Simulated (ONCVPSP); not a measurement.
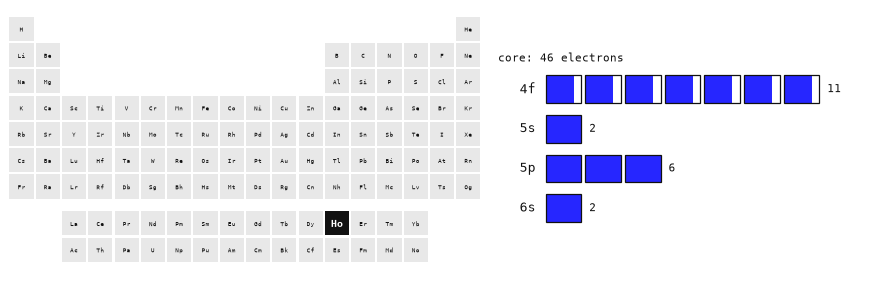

Fig. 1: Left, the place of holmium in the periodic table; right, the valence shells of the reference configuration: a box for each of the 2l + 1 orbitals, shaded by the share of the shell that is filled, with the electron count at the right.

Ho: pseudopotential generation

- system: holmium (Ho, Z = 67), core [Kr] 4d10, reference valence 4f11 5s2 5p6 6s2, valence charge 21.
- method: ONCV potential, PBEsol, scalar-relativistic, made with ONCVPSP 4.0.1

Input:
```
# ATOM AND REFERENCE CONFIGURATION
# atsym  z   nc   nv     iexc    psfile
  Ho 67.00    9    4  -116133      upf
#
#   n    l    f
    1    0    2.00
    2    0    2.00
    2    1    6.00
    3    0    2.00
    3    1    6.00
    3    2   10.00
    4    0    2.00
    4    1    6.00
    4    2   10.00
    4    3   11.00
    5    0    2.00
    5    1    6.00
    6    0    2.00
#
# PSEUDOPOTENTIAL AND OPTIMIZATION
# lmax
    3
#
#   l,   rc,      ep,       ncon, nbas, qcut
    0    2.50    0.00    3    6    4.90
    1    2.10    0.00    4    8    7.90
    2    2.20    0.23    4    7    3.80
    3    0.80    0.00    4    8   22.00
#
# LOCAL POTENTIAL
# lloc, lpopt,  rc(5),   dvloc0
    4    5    0.70    3.00
#
# VANDERBILT-KLEINMAN-BYLANDER PROJECTORs
# l, nproj, debl
    0    2    3.70
    1    2    2.40
    2    3    2.40
    3    1    1.20
#
# MODEL CORE CHARGE
# icmod, fcfact, rcfact
    3    4.75    1.20
#
# LOG DERIVATIVE ANALYSIS
# epsh1, epsh2, depsh
   -3.00    5.00    0.02
#
# OUTPUT GRID
# rlmax, drl
    6.00    0.01
#
# TEST CONFIGURATIONS
# ncnf
    4
# nvcnf
#   n    l    f
    4
    4    3   11.00
    5    0    2.00
    5    1    6.00
    6    0    1.00
#
    4
    4    3   11.00
    5    0    2.00
    5    1    6.00
    6    0    0.00
#
    4
    4    3   10.00
    5    0    2.00
    5    1    6.00
    6    0    0.00
#
    5
    4    3   11.00
    5    0    2.00
    5    1    6.00
    6    0    0.00
    6    1    2.00
#
```

Hardware: 1 CPU thread, shared host.

Command:
```bash
oncvpsp.x < Ho.dat > Ho.out
```

Output (extracts):
```
ONCVPSP  (Optimized Norm-Conservinng Vanderbilt PSeudopotential)
scalar-relativistic version 4.0.1

#   n    l    f        energy (Ha)
    1    0    2.00    -2.0388040E+03
    2    0    2.00    -3.4103214E+02
    2    1    6.00    -3.0214352E+02
    3    0    2.00    -7.6159118E+01
    3    1    6.00    -6.4277869E+01
    3    2   10.00    -4.9202266E+01
    4    0    2.00    -1.5032880E+01
    4    1    6.00    -1.1122972E+01
    4    2   10.00    -5.8443134E+00
    4    3   11.00    -1.1716342E-01
    5    0    2.00    -1.8528717E+00
    5    1    6.00    -9.5171319E-01
    6    0    2.00    -1.3988634E-01

Reference configufation results
  iterations    42
  all-electron total energy (Ha)   -1.26122482D+04

Begin loop to  construct optimized pseudo wave functions
and semi-local pseudopoentials for all angular momenta

Calculating optimized projector #   1

 for l=   0

    Fraction of norm inside rc  0.988349
    Optimizing pswf for qcut=   4.90 a_B^-1,  ecut=  12.00 Ha
    Residual kinetic energy error=  6.63D-07 Ha

    Energy error per electron        Cutoff
         Ha          eV             Ha
         0.01000     0.27211        3.29
         0.00100     0.02721        4.44
         0.00010     0.00272        6.05
         0.00001     0.00027        9.38

Calculating optimized projector #   2

 for l=   0

    Fraction of norm inside rc  0.115769
    Optimizing pswf for qcut=   4.90 a_B^-1,  ecut=  12.00 Ha
    Residual kinetic energy error=  1.36D-06 Ha

    Energy error per electron        Cutoff
         Ha          eV             Ha
         0.01000     0.27211        2.46
         0.00100     0.02721        3.96
         0.00010     0.00272        8.45
         0.00001     0.00027       10.59

   Wellstate for l =  1  n =  7
     eigenvalue =   1.4483
     asymptotic potential =   1.9483
     half-point radius =  4.1371

Calculating optimized projector #   1

 for l=   1

    Fraction of norm inside rc  0.861938
    Optimizing pswf for qcut=   7.90 a_B^-1,  ecut=  31.18 Ha
    Residual kinetic energy error=  1.12D-08 Ha

    Energy error per electron        Cutoff
         Ha          eV             Ha
         0.01000     0.27211        5.97
         0.00100     0.02721       15.29
         0.00010     0.00272       19.65
         0.00001     0.00027       23.02

Calculating optimized projector #   2

 for l=   1

    Fraction of norm inside rc  0.124694
    Optimizing pswf for qcut=   7.90 a_B^-1,  ecut=  31.18 Ha
    Residual kinetic energy error=  4.57D-08 Ha

    Energy error per electron        Cutoff
         Ha          eV             Ha
         0.01000     0.27211        6.18
         0.00100     0.02721       16.73
         0.00010     0.00272       21.55
         0.00001     0.00027       25.13

WARNING wellstate: moderately localized bound state found for n= 5 l=  2
WARNING scattering state with energy  0.05000000
WARNING will be used for the first projector

   Wellstate for l =  2  n =  5
     eigenvalue =   0.0500
     asymptotic potential =   0.5500
     half-point radius =  3.5418

   Wellstate for l =  2  n =  7
     eigenvalue =   2.4500
     asymptotic potential =   2.9500
     half-point radius =  3.8578

   Wellstate for l =  2  n =  8
     eigenvalue =   4.8500
     asymptotic potential =   5.3500
     half-point radius =  3.6661

Calculating optimized projector #   1

 for l=   2

    Fraction of norm inside rc  0.536516
    Optimizing pswf for qcut=   3.79 a_B^-1,  ecut=   7.19 Ha
    Residual kinetic energy error=  5.47D-03 Ha

    Energy error per electron        Cutoff
         Ha          eV             Ha
         0.01000     0.27211        6.51
         0.00100     0.02721       13.84
         0.00010     0.00272       31.56
         0.00001     0.00027       37.23

Calculating optimized projector #   2

 for l=   2

    Fraction of norm inside rc  0.158190
    Optimizing pswf for qcut=   3.79 a_B^-1,  ecut=   7.19 Ha
    Residual kinetic energy error=  2.74D-02 Ha

    Energy error per electron        Cutoff
         Ha          eV             Ha
         0.01000     0.27211        8.22
         0.00100     0.02721       12.34
         0.00010     0.00272       23.43
         0.00001     0.00027       34.89

Calculating optimized projector #   3

 for l=   2

    Fraction of norm inside rc  0.166883
    Optimizing pswf for qcut=   3.79 a_B^-1,  ecut=   7.19 Ha
    Residual kinetic energy error=  4.06D-01 Ha

    Energy error per electron        Cutoff
         Ha          eV             Ha
         0.01000     0.27211       10.08
         0.00100     0.02721       12.03
         0.00010     0.00272       31.23
         0.00001     0.00027       52.50

Calculating optimized projector #   1

 for l=   3

    Fraction of norm inside rc  0.581854
    Optimizing pswf for qcut=  21.99 a_B^-1,  ecut= 241.77 Ha
    Residual kinetic energy error=  8.05D-05 Ha

    Energy error per electron        Cutoff
         Ha          eV             Ha
         0.01000     0.27211      172.75
         0.00100     0.02721      199.23
         0.00010     0.00272      230.59

Construct Vanderbilt / Kleinmman-Bylander projectors

B matrix Hermiticity error, ll=   0
   1   2    1.4052E-04

  Orthonormal projector coefficients  2.4184E+01  9.8636E-01

B matrix Hermiticity error, ll=   1
   1   2   -2.5358E-04

  Orthonormal projector coefficients  1.6744E+01  1.0464E+00

B matrix Hermiticity error, ll=   2
   1   2   -1.8010E-04
   1   3    2.3384E-04
   2   3    2.0735E-04

  Orthonormal projector coefficients  1.4895E+01  2.8648E+00  1.8851E+00

Model core correction analysis
  based on d2Exc/dn_idn_j

d2excae - all-electron derivatives

   -1.911925D-02   -1.211274D-02   -9.184216D-03   -1.279175D-03
   -1.211253D-02   -2.518682D-02   -2.195639D-02   -1.367636D-03
   -9.184032D-03   -2.195636D-02   -2.255584D-02   -2.806089D-03
   -1.278911D-03   -1.367431D-03   -2.805526D-03   -2.800343D-02

d2excps - pseudofunction derivatives with no core correction

   -4.002542D-02   -2.274142D-02   -1.210402D-02   -1.958392D-03
   -2.274165D-02   -2.358526D-02   -2.025634D-02   -1.411980D-03
   -1.210390D-02   -2.025612D-02   -2.328620D-02   -2.726052D-03
   -1.958153D-03   -1.411721D-03   -2.725486D-03   -2.800382D-02

rms 2nd derivative error    6.566415E-03

rmatch, rhocmatch    0.8184   19.9216

Teter function model core charge with specified parameters

d2excps - pseudofunction derivatives with core correction

   -2.964999D-02   -1.817466D-02   -1.087394D-02   -1.633010D-03
   -1.817462D-02   -2.109886D-02   -1.937642D-02   -1.242488D-03
   -1.087376D-02   -1.937619D-02   -2.294347D-02   -2.665524D-03
   -1.632751D-03   -1.242274D-03   -2.664957D-03   -2.799239D-02

rms 2nd derivative error    3.713146E-03

Pseudoatom total energy -171.530909

Diagnostic tests using Vanderbilt-Kleinman-Bylander pseudopotentials
  1 or more projectors used as specified by nproj input data

   l    rcore       rmatch      e in        delta e   norm test  slope test

   0   2.5049565   2.5810124  -1.8528717   0.0000012   1.0001575   1.0001430
   0   2.5049565   2.5810124  -0.1398863   0.0000026   1.0000277   0.9999893

   1   2.1060019   2.1699446  -0.9517132  -0.0000004   1.0001074   1.0001138
   1   2.1060019   2.1699446   1.4482868   0.0000293   1.0001903   1.0001903

   2   2.2092385   2.2763157   0.0500000   0.0000082   1.0000955   1.0000955
   2   2.2092385   2.2763157   2.4500000   0.0000388   1.0002177   1.0002177
   2   2.2092385   2.2763157   4.8500000   0.0000709   1.0003649   1.0003649

   3   0.8038664   0.8282735  -0.1171634   0.0001953   1.0000504   0.9999125

 Testing for bound ghosts
   n   l    E NL Schr. Eq   E Basis Diag.   E Cutoff

       0                      -15.852374     20.71  WARNING - GHOST(-)
   1   0       -1.852871       -1.852708     20.71
   2   0       -0.139884       -0.127733     20.71

       1                       -5.095492     68.46  WARNING - GHOST(-)
   2   1       -0.951714       -0.951698     68.46

   3   2       -0.038928       -0.021501     70.45

   4   3       -0.116968       -0.080946    457.52

 Testing for highly-localized positive-energy ghosts
       l    <radius>/rc     E Basis Diag.   E Cutoff

       2        0.744381       11.141342     70.45  WARNING - GHOST(+)

Test configuration 0

   n   l     f        eae           eps        diff
   1   0  2.0000-2038.80403503
   2   0  2.0000 -341.03214247
   2   1  6.0000 -302.14351734
   3   0  2.0000  -76.15911824
   3   1  6.0000  -64.27786942
   3   2 10.0000  -49.20226598
   4   0  2.0000  -15.03288022
   4   1  6.0000  -11.12297177
   4   2 10.0000   -5.84431342
   4   3 11.0000   -0.11716342   -0.11696814    1.95D-04
   5   0  2.0000   -1.85287174   -1.85287053    1.21D-06
   5   1  6.0000   -0.95171319   -0.95171358   -3.97D-07
   6   0  2.0000   -0.13988634   -0.13988375    2.60D-06

    Total energies and differences
      AE_ref= -1.26122482D+04  AE_tst= -1.26122482D+04  dif=  0.00D+00
      PS_ref= -1.71530909D+02  PS_tst= -1.71530909D+02  dif= -1.25D-12
      PSP excitation error=  1.25D-12

Test configuration 1

   n   l     f        eae           eps        diff
   1   0  2.0000-2039.04438401
   2   0  2.0000 -341.27146342
   2   1  6.0000 -302.38297430
   3   0  2.0000  -76.39710232
   3   1  6.0000  -64.51588035
   3   2 10.0000  -49.44040115
   4   0  2.0000  -15.27140139
   4   1  6.0000  -11.36169726
   4   2 10.0000   -6.08333050
   4   3 11.0000   -0.35670689   -0.35695249   -2.46D-04
   5   0  2.0000   -2.09512120   -2.09453544    5.86D-04
   5   1  6.0000   -1.19339081   -1.19324428    1.47D-04
   6   0  1.0000   -0.32856228   -0.32850940    5.29D-05

    Total energies and differences
      AE_ref= -1.26122482D+04  AE_tst= -1.26120151D+04  dif=  2.33D-01
      PS_ref= -1.71530909D+02  PS_tst= -1.71298410D+02  dif=  2.32D-01
      PSP excitation error=  5.94D-04

Test configuration 2

   n   l     f        eae           eps        diff
   1   0  2.0000-2039.32577352
   2   0  2.0000 -341.55095670
   2   1  6.0000 -302.66266792
   3   0  2.0000  -76.67443656
   3   1  6.0000  -64.79325379
   3   2 10.0000  -49.71797017
   4   0  2.0000  -15.54956287
   4   1  6.0000  -11.64016557
   4   2 10.0000   -6.36222479
   4   3 11.0000   -0.63602049   -0.63724516   -1.22D-03
   5   0  2.0000   -2.37802620   -2.37665686    1.37D-03
   5   1  6.0000   -1.47415241   -1.47372143    4.31D-04

    Total energies and differences
      AE_ref= -1.26122482D+04  AE_tst= -1.26115851D+04  dif=  6.63D-01
      PS_ref= -1.71530909D+02  PS_tst= -1.70868496D+02  dif=  6.62D-01
      PSP excitation error=  6.58D-04

Test configuration 3

psatom: WARNING lschvkbb convergence error n,l,iter=   4   3   3
ea(ii),et,emin,emax -1.169681E-01 -1.286650E-01 -1.286650E-01 -1.286650E-01
run_config: WARNING for fully non-local PS atom, stg. 1
 WARNING no output for configuration 4

Test configuration 4

   n   l     f        eae           eps        diff
   1   0  2.0000-2038.90815547
   2   0  2.0000 -341.13517691
   2   1  6.0000 -302.24664016
   3   0  2.0000  -76.26071296
   3   1  6.0000  -64.37948608
   3   2 10.0000  -49.30403685
   4   0  2.0000  -15.13532720
   4   1  6.0000  -11.22567896
   4   2 10.0000   -5.94740068
   4   3 11.0000   -0.22097791   -0.22228418   -1.31D-03
   5   0  2.0000   -1.96079017   -1.95982445    9.66D-04
   5   1  6.0000   -1.05823534   -1.05761730    6.18D-04
   6   1  2.0000   -0.08458980   -0.08457457    1.52D-05

    Total energies and differences
      AE_ref= -1.26122482D+04  AE_tst= -1.26120397D+04  dif=  2.09D-01
      PS_ref= -1.71530909D+02  PS_tst= -1.71322916D+02  dif=  2.08D-01
      PSP excitation error=  5.32D-04
```

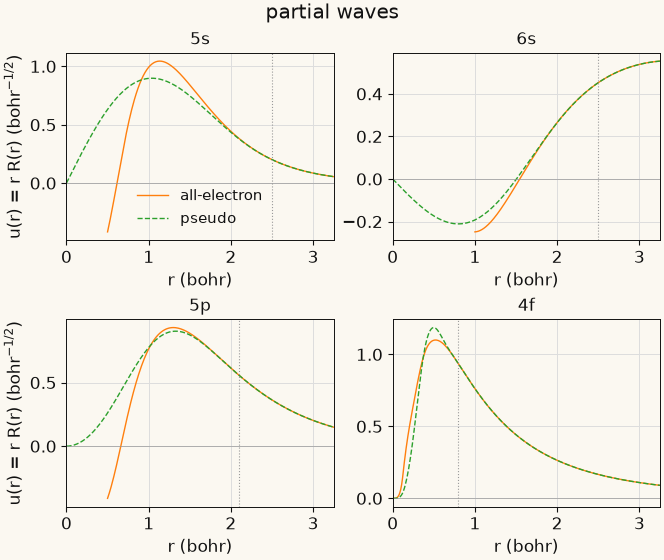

Fig. 2: Partial waves u(r) = r R(r), all-electron (solid) and pseudo (dashed). Dotted lines mark the matching radii. The innermost oscillations of some all-electron curves aren't drawn. Pseudo-waves: 5s has no node; 6s has a node at about 1.5 bohr; 5p has no node; 4f has no node. A node in 6s is expected, since a lower shell of the same l is also in the valence and the two must stay orthogonal.

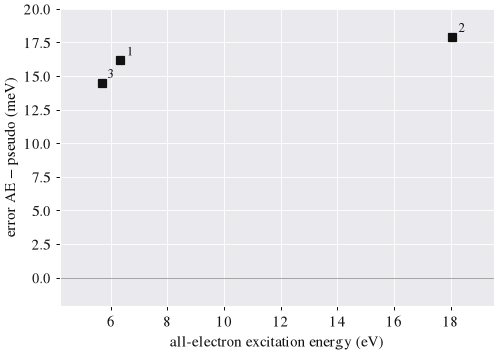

Fig. 3: Errors, all-electron minus pseudo, of the energies of valence configurations relative to the unpolarised reference 4f11 5s2 5p6 6s2. Points: 1 = 4f11 5s2 5p6 6s1; 2 = 4f11 5s2 5p6 6s0; 3 = 4f11 5s2 5p6 6s0 6p2. Not all tests gave a result: 1 of 4 tests not solved.

- Worst configuration: 4f11 5s2 5p6 6s0 (charge +2): the error is +18 meV on an all-electron energy of +18.04 eV relative to the reference, or 0.099 %.
- Configurations within 10 meV and within 50 meV: 0 and 3 of 3.
- Errors in meV: 4f11 5s2 5p6 6s1: +16; 4f11 5s2 5p6 6s0: +18; 4f11 5s2 5p6 6s0 6p2: +14. The potential isn't sound: its ghost test gives GHOST(-) flagged for s at -431.4 eV, p at -138.7 eV; no localised positive-energy state flagged (flags above 300 eV left out).

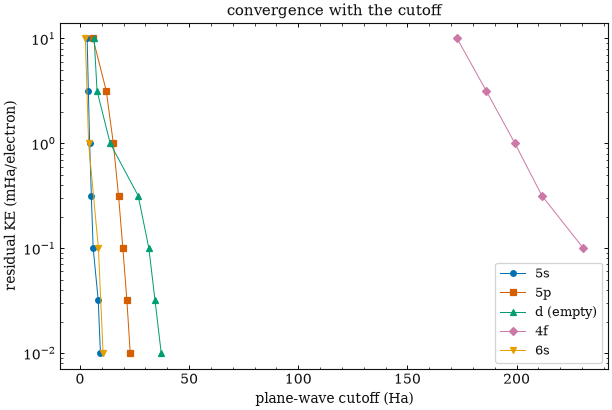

Fig. 4: Residual kinetic energy of the pseudo-waves (the first of each channel, and further valence shells) beyond the plane-wave cutoff, as the generator prints it.

- Hardest wave at 1 mHa per electron: 4f, with rc = 0.80 bohr and qcut = 22 1/bohr. The optimisation minimises, but can't always remove, the kinetic energy above qcut²/2 = 242.0 Ha, and a larger rc would as a rule soften the wave at some cost in transferability.
- Cutoffs for 1 mHa per electron: 4f: 199 Ha; 5p: 15 Ha; d (empty): 14 Ha; 5s: 4.4 Ha; 6s: 4.0 Ha.
- Cutoffs for the occupied states: 199 Ha for 1 mHa and 231 Ha for 0.1 mHa per electron. The first is set by 4f.

Results in brief:

- outcome: generated, with a ghost state
- cutoffs needed: 199 Ha and 231 Ha (the cutoffs at which the residual kinetic energy of the hardest occupied pseudo-wave falls to 1 and 0.1 mHa per electron)
- ghost test: GHOST(-) flagged for s at -431.4 eV, p at -138.7 eV; no localised positive-energy state flagged (flags above 300 eV left out)
- configuration tests: 1 of 4 tests not solved
- rms error of d²Exc/dni dnj: 6.57 mHa without and 3.71 mHa with the model core
- largest excitation error among the tests solved: +18 meV (all-electron minus pseudo) for 4f11 5s2 5p6 6s0
- range over which the phases arctan(r R′/R) at the test radius agree within 0.05 rad (a looser test near the poles than one of phase shifts): s: up to about 2.4 Ha; p: over the whole range computed; d: over the whole range computed; f: over the whole range computed
- wall time: 7.3 s

Remarks:

The potential has a bound ghost state, so it can't be used as it stands. Warnings of the program, in the generation or the tests: wellstate: moderately localized bound state found for n= 5 l= 2; psatom: WARNING lschvkbb convergence error n,l,iter= 4 3 3.
